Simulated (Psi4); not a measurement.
# BHLYP/def2-SVPD run of CH2BrCl (bromochloromethane)

Aim: the vertical ionisation energy of CH2BrCl (bromochloromethane) at BHLYP/def2-SVPD, from 2 runs. 

The results are computed with Psi4 1.11.

2 further runs of the same task are left out: 2 that didn't finish.

## (1) Starting point

The species is CH2BrCl (5 atoms), meant as a singlet with charge 0. As SMILES, `ClCBr`. Geometry: relaxed at PBE0-D4/def2-TZVP.

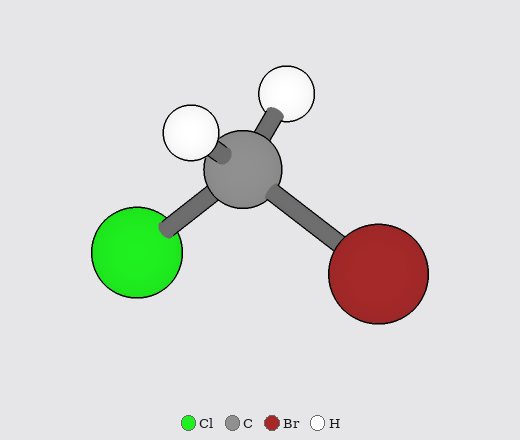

Viewed from a chosen angle; chlorine green, carbon grey, bromine red, hydrogen white.

## (2) Energy and gradient at BHLYP/def2-SVPD

The input, input.inp:

```
memory 2200 MB

molecule system {
  Cl    -1.615160     0.158590     0.518920
  C      0.000480     0.049280    -0.158560
  Br     1.312450    -0.602100     1.097990
  H      0.318120     1.039590    -0.466820
  H     -0.015900    -0.645360    -0.991530
  units angstrom
  symmetry c1
}

set {
  puream               true
  e_convergence        1e-09
  d_convergence        1e-08
  scf_type             pk
  dft_radial_points    99
  dft_spherical_points 590
}

E, wfn = gradient("bhhlyp/def2-SVPD", return_wfn=True)
oeprop(wfn, "QUADRUPOLE", "LOWDIN_CHARGES", "WIBERG_LOWDIN_INDICES", title="BHHLYP")
```

Command:

```console
$ psi4 -n 1 input.inp input.out
```

input.out:

```text
[...]
  Running in c1 symmetry.
[...]
  Nuclear repulsion =  219.356437009983296
[...]
  Multiplicity = 1
[...]
  Nalpha       = 30
  Nbeta        = 30
[...]
    Number of basis functions: 104
[...]
   @RKS iter   1: -3072.89649500685164   -1.44601e+00   1.19589e-02 DIIS/ADIIS
[...]
   @RKS iter  11: -3073.14462158283959   -7.27596e-12   3.35699e-09 DIIS
[...]
    Orbital Energies [Eh]
    ---------------------
    Doubly Occupied:
       1A   -485.557556     2A   -102.797540     3A    -63.506277
       4A    -57.163632     5A    -57.160641     6A    -57.160559
       7A    -10.718277     8A     -9.908290     9A     -9.146856
      10A     -7.566386    11A     -7.558722    12A     -7.558429
      13A     -6.898509    14A     -6.886730    15A     -6.886403
      16A     -2.872605    17A     -2.868752    18A     -2.868477
      19A     -2.858068    20A     -2.858067    21A     -1.010929
      22A     -0.903263    23A     -0.754794    24A     -0.574814
      25A     -0.528172    26A     -0.495769    27A     -0.387513
      28A     -0.385056    29A     -0.353102    30A     -0.351782
[...]
  @RKS Final Energy: -3073.14462158283959
   => Energetics <=
    Nuclear Repulsion Energy =            219.3564370099832956
    One-Electron Energy =               -4706.4538299707419355
    Two-Electron Energy =                1478.1570062168311779
    DFT Exchange-Correlation Energy =     -64.2042348389117450
    Empirical Dispersion Energy =           0.0000000000000000
    VV10 Nonlocal Energy =                  0.0000000000000000
    Total Energy =                      -3073.1446215828395907
[...]
  -Total Gradient:
     Atom            X                  Y                   Z
    ------   -----------------  -----------------  -----------------
       1        0.004100784500    -0.000393634788    -0.001345810529
       2       -0.003758071436     0.000391370983     0.001132710072
       3       -0.000780176947     0.000333701065    -0.000574465100
       4        0.000339399113     0.000420452113     0.000575037270
       5        0.000106884628    -0.000752749795     0.000209676609
[...]
 Multipole Moments:
 ------------------------------------------------------------------------------------
     Multipole            Electronic (a.u.)      Nuclear  (a.u.)        Total (a.u.)
 ------------------------------------------------------------------------------------
 L = 1.  Multiply by 2.5417464519 to convert [e a0] to [Debye]
 Dipole X            :          6.6767603           -6.5299716            0.1467886
 Dipole Y            :         -2.7479956            2.9054683            0.1574727
 Dipole Z            :          4.5740989           -5.1732225           -0.5991236
 Magnitude           :                                                    0.6366268
 L = 2.  Multiply by 1.3450342976 to convert [e a0^2] to [Debye ang]
 Quadrupole XX       :       -383.4348642          353.7402205          -29.6946437
 Quadrupole XY       :         93.8986258          -93.6430914            0.2555344
[...]
```

Wall time 14 s (1 thread of Intel Xeon 6975P-C (Granite Rapids), shared host); peak memory 0.81 GiB.

## (3) The doublet cation: a single-point energy at UBHLYP/def2-SVPD

The input, job.json:

```json
{
 "schema_name": "qcschema_input",
 "schema_version": 1,
 "molecule": {
  "schema_name": "qcschema_molecule",
  "schema_version": 2,
  "symbols": ["Cl", "C", "Br", "H", "H"],
  "geometry": [-3.05221005, 0.29969167, 0.98061668, 0.00090707, 0.0931257, -0.29963497, 2.48017105, -1.1378041, 2.07490039, 0.60115967, 1.96454038, -0.88216195, -0.03004665, -1.21955365, -1.87372014],
  "molecular_charge": 1,
  "molecular_multiplicity": 2,
  "fix_symmetry": "c1"
 },
 "driver": "energy",
 "model": {
  "method": "bhhlyp",
  "basis": "def2-SVPD"
 },
 "keywords": {
  "reference": "uks",
  "puream": true,
  "e_convergence": 1e-09,
  "d_convergence": 1e-08,
  "scf_type": "pk",
  "dft_radial_points": 99,
  "dft_spherical_points": 590,
  "maxiter": 100
 }
}
```

Command:

```console
$ psi4 --qcschema job.json -n 1 --memory 2200MB
```

stdout:

```text
[...]
  Running in c1 symmetry.
[...]
  Nuclear repulsion =  219.356437136673179
[...]
  Multiplicity = 2
[...]
  Nalpha       = 30
  Nbeta        = 29
[...]
    Number of basis functions: 104
[...]
   @UKS iter   1: -3072.48045206041843   -1.02996e+00   1.18509e-02 ADIIS/DIIS
[...]
   @UKS iter  17: -3072.74371537200477   -1.09139e-11   9.71232e-09 DIIS
[...]
   @S^2 Observed:                7.541658408E-01
[...]
    Orbital Energies [Eh]
    ---------------------
    Alpha Occupied:
       1A   -485.897345     2A   -103.006051     3A    -63.843734
       4A    -57.503784     5A    -57.499334     6A    -57.496461
       7A    -10.956218     8A    -10.115511     9A     -9.485325
      10A     -7.773953    11A     -7.765891    12A     -7.765301
      13A     -7.240077    14A     -7.229444    15A     -7.218157
      16A     -3.212057    17A     -3.211125    18A     -3.201228
      19A     -3.195478    20A     -3.193645    21A     -1.261514
      22A     -1.180568    23A     -0.999568    24A     -0.818053
      25A     -0.769299    26A     -0.739702    27A     -0.693464
      28A     -0.647952    29A     -0.588145    30A     -0.585371
    Alpha Virtual:
[...]
  @UKS Final Energy: -3072.74371537200477
   => Energetics <=
    Nuclear Repulsion Energy =            219.3564371366731791
    One-Electron Energy =               -4689.5710438549267565
    Two-Electron Energy =                1461.4995061608203741
    DFT Exchange-Correlation Energy =     -64.0286148145712275
    Empirical Dispersion Energy =           0.0000000000000000
    VV10 Nonlocal Energy =                  0.0000000000000000
    Total Energy =                      -3072.7437153720043170
[...]
 Multipole Moments:
 ------------------------------------------------------------------------------------
     Multipole            Electronic (a.u.)      Nuclear  (a.u.)        Total (a.u.)
 ------------------------------------------------------------------------------------
 L = 1.  Multiply by 2.5417464519 to convert [e a0] to [Debye]
 Dipole X            :          7.1680481           -6.5299716            0.6380764
 Dipole Y            :         -2.8309671            2.9054683            0.0745012
 Dipole Z            :          4.5277919           -5.1732225           -0.6454306
 Magnitude           :                                                    0.9106441
[...]
```

The result, in JSON:

```text
{
 "driver": "energy",
 "model": {
  "method": "bhhlyp",
  "basis": "def2-SVPD"
 },
 "success": true,
 "return_result": -3072.7437153720048,
 "properties": {
  "calcinfo_nbasis": 104,
  "calcinfo_nmo": 104,
  "calcinfo_nalpha": 30,
  "calcinfo_nbeta": 29,
  "calcinfo_natom": 5,
  "nuclear_repulsion_energy": 219.35643713667318,
  "return_energy": -3072.7437153720048,
  "scf_one_electron_energy": -4689.571043854927,
  "scf_two_electron_energy": 1461.4995061608204,
  "scf_xc_energy": -64.02861481457123,
  "scf_dipole_moment": [0.638076444583378, 0.0745011777716238, -0.6454306428611156],
  "scf_total_energy": -3072.7437153720048,
  "scf_iterations": 17
 }
}
```

It took 19 s on 1 thread of Intel Xeon 6975P-C (Granite Rapids), shared host; peak memory 0.81 GiB.

## (4) Summary of results

Level: BHLYP/def2-SVPD.

| quantity | value |
| --- | --- |
| singlet CH2BrCl: total energy | -3073.14462 Eh |
| singlet CH2BrCl: dipole moment | 1.62 D |
| singlet CH2BrCl: HOMO energy | -9.57 eV |
| singlet CH2BrCl: LUMO energy | 0.06 eV |
| singlet CH2BrCl: HOMO–LUMO gap | 9.63 eV |
| singlet CH2BrCl: largest force on an atom | 0.223 eV/Å |
| doublet cation: total energy | -3072.74372 Eh |
| doublet cation: HOMO energy (highest over α and β) | -15.70 eV |
| doublet cation: LUMO energy (lowest over α and β) | -12.28 eV |
| doublet cation: ⟨S²⟩ | 0.754 |
| vertical ionisation energy (to the doublet cation) | 10.909 eV |

Removing an electron at fixed nuclei costs 10.91 eV (1053 kJ/mol). The negative HOMO energy of the first species, 9.57 eV, lies 1.34 eV below that difference.
